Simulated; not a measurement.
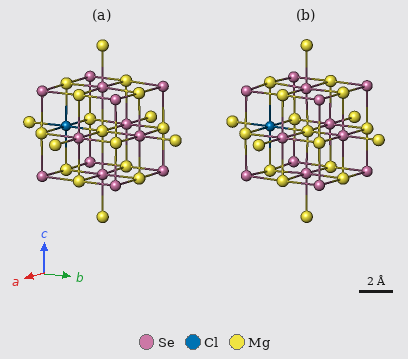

The structure of a defect cell of composition Se31ClMg32 (cell charge −1) before (left) and after (right) a relaxation, at one scale.

A ball-and-stick model of the atoms within 5.8 Å of the atom that moves most (axes of the cell of the calculation), seen from a free direction.

The atoms of the start lie slightly off their symmetric places, so part of the fall in energy undoes that.

Computed with DFT, PBEsol, PAW, plane waves. Settings: plane-wave cutoff 420 eV; k-point mesh 1 × 1 × 1; mesh shifted by (0.25, 0.25, 0.25); no spin polarisation; atoms relaxed in a fixed cell; force threshold 0.03 eV/Å; at most 80 steps.

> Summarise the run.

After 3 geometry steps the energy has fallen by 0.409 eV per cell of the calculation. Largest force component: 0.62 eV/Å at the start, 0.03 eV/Å at the end. The largest move is that of a Mg atom, 0.11 Å along +b. Largest moves by element: Mg 0.11 Å, Se 0.10 Å, Cl 0.03 Å. The lattice vectors keep their values. Some distances before and after: Mg–Se 2.777 → 2.643 Å, Mg–Se 2.648 → 2.755 Å, Cl–Mg 2.703 → 2.808 Å, Cl–Mg 2.693 → 2.795 Å. Bond angles that change, for instance: Mg–Se–Mg 88.2° → 94.7°, Mg–Se–Mg 89.5° → 94.9°, Mg–Se–Mg 89.6° → 94.7°. Cost: 5.7 s on 1 × NVIDIA GB300 Max-Q with 8 threads of Arm Neoverse-V2, peak memory 2.2 GiB.

Limits of the set-up: the cell is charged, on a uniform background, and energies carry no finite-size correction.
